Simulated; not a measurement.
# Nudged elastic band of AlH$_{4}$OF

System: AlH$_{4}$OF.
Method: RKS B3LYP-D4/def2-SVP.

It belongs to a series of runs on one base structure; here: band between the two ends. Figures and captions count atoms from 1; the log counts them from 0 in places.

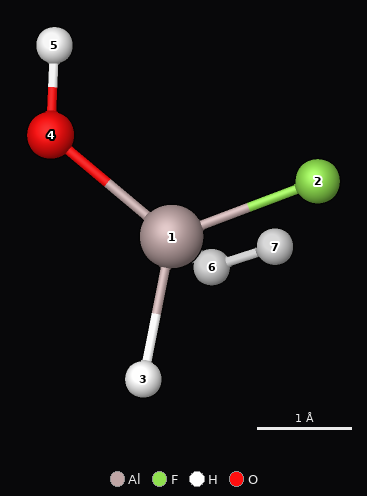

**Figure 1.** The input geometry (ball-and-stick view, seen at a tilt; atoms are numbered from 1 in the order of the input). Sticks mark near contacts. Bond lengths as drawn: Al–F 1.67 Å, Al–H 1.56 Å, Al–O 1.69 Å, H–H 0.76 Å and H–O 0.96 Å.

## The input
```yaml
crystal:
  periodic: [false, false, false]
  atoms:
    - { symbol: Al, position_ang: [0.046489, -0.226431, 0.080722] }
    - { symbol: F, position_ang: [0.012672, -0.637031, 1.70211] }
    - { symbol: H, position_ang: [1.397378, 0.114958, -0.623887] }
    - { symbol: O, position_ang: [-1.365945, -0.345311, -0.848418] }
    - { symbol: H, position_ang: [-2.24587, -0.592974, -0.551936] }
    - { symbol: H, position_ang: [-0.288288, 2.129759, 0.691737] }
    - { symbol: H, position_ang: [-0.204935, 1.76993, 1.35937] }
basis:
  gaussian: { orbitals: def2-SVP }
hamiltonian:
  xc: b3lyp
  dispersion: d4
neb:
  order_check: false
  images: 4
  f_tol: 0.05
  max_iterations: 60
  climbing: false
  final_atoms:
    - { symbol: Al, position_ang: [-0.11733836, 0.42885103, -0.14809847] }
    - { symbol: F, position_ang: [0.02553148, 0.11898252, 1.90613403] }
    - { symbol: H, position_ang: [1.20779785, -0.20493796, -0.73033264] }
    - { symbol: O, position_ang: [-1.66922861, -0.16743111, -0.54748392] }
    - { symbol: H, position_ang: [-1.86962599, -0.97702116, -1.02377354] }
    - { symbol: H, position_ang: [-0.15784301, 1.94626853, 0.41170992] }
    - { symbol: H, position_ang: [-0.06779236, 1.06818815, 1.94154263] }
  initial_path:
    images:
      - { positions_ang: [[0.046489, -0.226431, 0.080722], [0.012672, -0.637031, 1.70211], [1.397378, 0.114958, -0.623887], [-1.365945, -0.345311, -0.848418], [-2.24587, -0.592974, -0.551936], [-0.288288, 2.129759, 0.691737], [-0.204935, 1.76993, 1.35937]] }
      - { positions_ang: [[0.02772771, -0.13443624, 0.04647962], [0.00885623, -0.39176691, 1.83523743], [1.37811784, 0.07466546, -0.68919576], [-1.43695071, -0.20106203, -0.86590067], [-2.16860217, -0.68945826, -0.60881844], [-0.26584947, 1.97592775, 0.65723832], [-0.19179842, 1.57903023, 1.4346575]] }
      - { positions_ang: [[0.00896642, -0.04244148, 0.01223723], [0.00504046, -0.14650282, 1.96836486], [1.35885767, 0.03437291, -0.75450453], [-1.50795642, -0.05681305, -0.88338333], [-2.09133433, -0.78594252, -0.66570088], [-0.24341095, 1.82209651, 0.62273964], [-0.17866185, 1.38813045, 1.50994501]] }
      - { positions_ang: [[-0.02379906, 0.08861493, -0.03352686], [0.00761235, 0.00469988, 2.00916967], [1.32094164, -0.02960628, -0.77579366], [-1.56861314, -0.02123707, -0.82319652], [-2.01608553, -0.86275195, -0.76006839], [-0.21732195, 1.78539841, 0.56673422], [-0.15123332, 1.24778208, 1.62637953]] }
      - { positions_ang: [[-0.07056871, 0.25873298, -0.09081267], [0.01657192, 0.0618412, 1.95765185], [1.26436974, -0.11727212, -0.75306315], [-1.61892087, -0.09433409, -0.68534022], [-1.94285576, -0.91988656, -0.89192096], [-0.18758248, 1.86583347, 0.48922207], [-0.10951284, 1.15798512, 1.78396108]] }
      - { positions_ang: [[-0.11733836, 0.42885103, -0.14809847], [0.02553148, 0.11898252, 1.90613403], [1.20779785, -0.20493796, -0.73033264], [-1.66922861, -0.16743111, -0.54748392], [-1.86962599, -0.97702116, -1.02377354], [-0.15784301, 1.94626853, 0.41170992], [-0.06779236, 1.06818815, 1.94154263]] }
```

Run on 1 thread of Intel Xeon (Sapphire Rapids), 32 GiB of memory available, shared host.

Command:
```bash
dft run input.yaml --threads 1 --pin off --max-ram 2048MiB --backend cpu --events-out ev --progress --plain --runs-dir out
```

## The program's output
```
Engine: dft, x86_64-unknown-linux-gnu
Functional definition: B3LYP
  parameter a0 = 0.2
  parameter ax = 0.72
  parameter ac = 0.81
  exchange = (1 - a0 - ax)*slater_x + ax*b88_x + a0*exact_x
  correlation = (1 - ac)*vwn_rpa_c + ac*lyp_c
658 factors; integrals over basis functions are off by at most 4.4e-4 eV
mean field evaluation 1: about -11416.5500 eV, gradient 6.4e1 eV
mean field evaluation 2: about -11396.2882 eV, gradient 1.2e2 eV
mean field evaluation 4: about -11423.3019 eV, gradient 8.4e0 eV
mean field evaluation 8: about -11423.4139 eV, gradient 1.3e-2 eV
mean field -11423.41387055 eV, -419.8027166748 hartree, gradient 6.4e-5 eV, S^2 0.000000; 0 other end points of the search recorded, 0 dependent functions left out
the calculation of the forces begins
reference -11423.41409428 eV, -419.8027248965 hartree; 17, 17 occupied and 49, 49 virtual orbitals, 658 factors
660 factors; integrals over basis functions are off by at most 1.6e-3 eV
mean field evaluation 16: about -11421.7490 eV, gradient 1.2e1 eV
mean field -11422.06638042 eV, -419.7531973260 hartree, gradient 1.5e-5 eV, S^2 0.000000; 0 other end points of the search recorded, 0 dependent functions left out
[... from here on the field's lines of each further geometry are left out, up to the last ...]
NEB iter   1: max|band force component| = 2.733e0 eV/Å  barrier→ = 1.9977 eV  barrier← = 0.6451 eV  Δτ_max = 0.2000 Å  (136 SCF iters)
NEB iter   2: max|band force component| = 1.961e0 eV/Å  barrier→ = 1.4508 eV  barrier← = 0.0982 eV  Δτ_max = 0.1536 Å  (109 SCF iters)
NEB iter   3: max|band force component| = 1.486e0 eV/Å  barrier→ = 1.4237 eV  barrier← = 0.0711 eV  Δτ_max = 0.1177 Å  (105 SCF iters)
NEB iter   4: max|band force component| = 1.627e0 eV/Å  barrier→ = 1.4243 eV  barrier← = 0.0717 eV  Δτ_max = 0.0593 Å  (104 SCF iters)
NEB iter   5: max|band force component| = 1.183e0 eV/Å  barrier→ = 1.3936 eV  barrier← = 0.0410 eV  Δτ_max = 0.1169 Å  (100 SCF iters)
NEB iter   6: max|band force component| = 5.460e-1 eV/Å  barrier→ = 1.3963 eV  barrier← = 0.0437 eV  Δτ_max = 0.1945 Å  (101 SCF iters)
NEB iter   7: max|band force component| = 4.584e-1 eV/Å  barrier→ = 1.3747 eV  barrier← = 0.0220 eV  Δτ_max = 0.1169 Å  (109 SCF iters)
NEB iter   8: max|band force component| = 5.538e-1 eV/Å  barrier→ = 1.3526 eV  barrier← = 0.0000 eV  Δτ_max = 0.0597 Å  (97 SCF iters)
NEB iter   9: max|band force component| = 5.657e-1 eV/Å  barrier→ = 1.3526 eV  barrier← = 0.0000 eV  Δτ_max = 0.0299 Å  (94 SCF iters)
NEB iter  10: max|band force component| = 2.589e-1 eV/Å  barrier→ = 1.3526 eV  barrier← = 0.0000 eV  Δτ_max = 0.0598 Å  (102 SCF iters)
NEB iter  11: max|band force component| = 3.074e-1 eV/Å  barrier→ = 1.3526 eV  barrier← = 0.0000 eV  Δτ_max = 0.0298 Å  (99 SCF iters)
NEB iter  12: max|band force component| = 3.615e-1 eV/Å  barrier→ = 1.3526 eV  barrier← = 0.0000 eV  Δτ_max = 0.0149 Å  (103 SCF iters)
NEB iter  13: max|band force component| = 2.402e-1 eV/Å  barrier→ = 1.3526 eV  barrier← = 0.0000 eV  Δτ_max = 0.0149 Å  (104 SCF iters)
NEB iter  14: max|band force component| = 1.416e-1 eV/Å  barrier→ = 1.3526 eV  barrier← = 0.0000 eV  Δτ_max = 0.0148 Å  (104 SCF iters)
NEB iter  15: max|band force component| = 6.897e-2 eV/Å  barrier→ = 1.3526 eV  barrier← = 0.0000 eV  Δτ_max = 0.0301 Å  (104 SCF iters)
NEB iter  16: max|band force component| = 7.493e-2 eV/Å  barrier→ = 1.3526 eV  barrier← = 0.0000 eV  Δτ_max = 0.0149 Å  (101 SCF iters)
the calculation of the forces begins
reference -11423.21606681 eV, -419.7954475212 hartree; 17, 17 occupied and 49, 49 virtual orbitals, 658 factors
659 factors; integrals over basis functions are off by at most 1.3e-3 eV
mean field evaluation 544: about -11422.1980 eV, gradient 5.9e-6 eV
mean field -11422.19802081 eV, -419.7580350208 hartree, gradient 5.9e-6 eV, S^2 0.000000; 1 other end points of the search recorded, 0 dependent functions left out
the calculation of the forces begins
reference -11422.19825092 eV, -419.7580434772 hartree; 17, 17 occupied and 49, 49 virtual orbitals, 659 factors
NEB iter  17: max|band force component| = 4.388e-2 eV/Å  barrier→ = 1.3526 eV  barrier← = 0.0000 eV  Δτ_max = 0.0000 Å  (193 SCF iters)
```

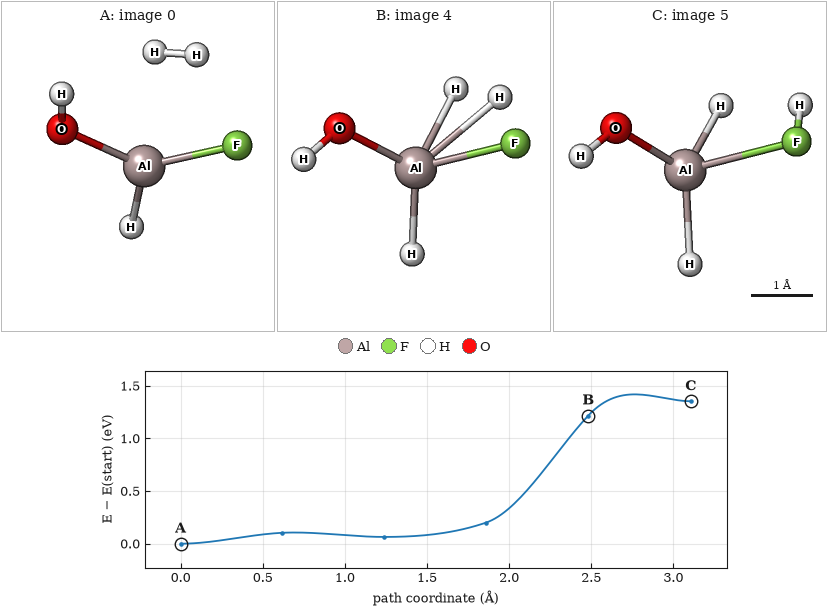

**Figure 2.** Images of the last band (counted from 0; ball-and-stick, seen at a tilt) above the energy along the path; the line is a cubic interpolation that uses the forces. No image lies above both ends; the end is 1.353 eV above the start. A local maximum stands at image 1, 0.103 eV from the start. The path is 3.11 Å long. The band converged in 17 iterations.

```
Total energy: -11422.19425647 eV, -419.7578966838 hartree
Atom 0 at    -0.117338     0.428851    -0.148098 Å, force     0.004743     0.010954    -0.002770 eV/Å
Atom 1 at     0.025531     0.118983     1.906134 Å, force    -0.000830     0.016697    -0.003359 eV/Å
Atom 2 at     1.207798    -0.204938    -0.730333 Å, force     0.000157    -0.003475    -0.000779 eV/Å
Atom 3 at    -1.669229    -0.167431    -0.547484 Å, force    -0.008167     0.001977    -0.000115 eV/Å
Atom 4 at    -1.869626    -0.977021    -1.023774 Å, force     0.003059    -0.003932    -0.001041 eV/Å
Atom 5 at    -0.157843     1.946269     0.411710 Å, force    -0.000323    -0.006693    -0.006194 eV/Å
Atom 6 at    -0.067792     1.068188     1.941543 Å, force     0.001359    -0.015528     0.014257 eV/Å
Dipole moment:     0.047778    -0.065751     0.205233 e Å
this run last wrote the band of iteration 17 to [file]
```

## The last band as extended XYZ (Å, eV, eV/Å)
```
7
Properties=species:S:1:pos:R:3:forces:R:3 image=0 energy=-11423.54666
Al    0.0465   -0.2264    0.0807   -0.0085   0.0067   0.0071
F     0.0127   -0.6370    1.7021    0.0036   0.0005  -0.0041
H     1.3974    0.1150   -0.6239    0.0033  -0.0050  -0.0003
O    -1.3659   -0.3453   -0.8484   -0.0009   0.0014  -0.0081
H    -2.2459   -0.5930   -0.5519    0.0010  -0.0043   0.0015
H    -0.2883    2.1298    0.6917   -0.0012  -0.0069   0.0042
H    -0.2049    1.7699    1.3594    0.0026   0.0076  -0.0003
7
Properties=species:S:1:pos:R:3:forces:R:3 image=1 energy=-11423.44340
Al   -0.0021   -0.1894    0.1782    0.0221  -0.0242   0.0036
F     0.1177   -0.6054    1.7928   -0.0073   0.0049  -0.0010
H     1.3249    0.0319   -0.6206    0.0195   0.0227   0.0092
O    -1.5135   -0.1607   -0.5656    0.0374   0.0128  -0.0520
H    -2.1589   -0.7558   -0.9425   -0.0648  -0.0079   0.0375
H    -0.3088    2.0923    0.6457   -0.0018  -0.0059  -0.0056
H    -0.1078    1.8000    1.3218   -0.0052  -0.0024   0.0084
7
Properties=species:S:1:pos:R:3:forces:R:3 image=2 energy=-11423.48247
Al   -0.0576   -0.2497    0.2512    0.0265  -0.0377  -0.0351
F     0.1511   -0.4904    1.8881   -0.0058   0.0250   0.0234
H     1.2132   -0.0874   -0.6549   -0.0015   0.0077   0.0064
O    -1.6418   -0.3986   -0.3348   -0.0049  -0.0210   0.0159
H    -1.9241   -0.5105   -1.2454   -0.0109   0.0261  -0.0119
H    -0.3019    2.1032    0.6100   -0.0066   0.0162  -0.0100
H    -0.0873    1.8464    1.2955    0.0033  -0.0162   0.0113
7
Properties=species:S:1:pos:R:3:forces:R:3 image=3 energy=-11423.34684
Al   -0.0748   -0.0636    0.1762    0.0407  -0.2762   0.1256
F     0.0613   -0.2636    1.8443    0.0443  -0.2950  -0.0043
H     1.2347   -0.0960   -0.6876    0.0069   0.0723   0.0330
O    -1.6361   -0.1738   -0.4856    0.0179  -0.0490   0.0612
H    -1.9403   -0.8312   -1.1163   -0.0513   0.0997  -0.0640
H    -0.1741    2.0271    0.7141   -0.0299   0.1333   0.0169
H    -0.1192    1.6139    1.3647   -0.0286   0.3150  -0.1684
7
Properties=species:S:1:pos:R:3:forces:R:3 image=4 energy=-11422.32888
Al   -0.1025    0.2341    0.0301    0.0353  -0.6216   0.5738
F     0.0172    0.0430    1.8477    0.0096  -0.2451  -0.1956
H     1.2182   -0.1625   -0.7221    0.0278   0.1752  -0.0057
O    -1.6605   -0.1471   -0.5425    0.0245   0.0432   0.0395
H    -1.8830   -0.9355   -1.0465   -0.0406   0.1043  -0.0506
H    -0.1474    1.8861    0.7058    0.0023  -0.1915   0.9553
H    -0.0905    1.2949    1.5373   -0.0589   0.7355  -1.3167
7
Properties=species:S:1:pos:R:3:forces:R:3 image=5 energy=-11422.19403
Al   -0.1173    0.4289   -0.1481    0.0047   0.0110  -0.0028
F     0.0255    0.1190    1.9061   -0.0008   0.0167  -0.0034
H     1.2078   -0.2049   -0.7303    0.0002  -0.0035  -0.0008
O    -1.6692   -0.1674   -0.5475   -0.0082   0.0020  -0.0001
H    -1.8696   -0.9770   -1.0238    0.0031  -0.0039  -0.0010
H    -0.1578    1.9463    0.4117   -0.0003  -0.0067  -0.0062
H    -0.0678    1.0682    1.9415    0.0014  -0.0155   0.0143
```

## Key numbers

| quantity | value |
| --- | --- |
| outcome | converged |
| highest image above the start | 1.353 eV |
| highest image above the end | 0.000 eV |
| wall time | 1.7 min |
| peak memory | 0.14 GiB |

## Notes

Whether the highest image is a saddle point, and of what order, was not checked.
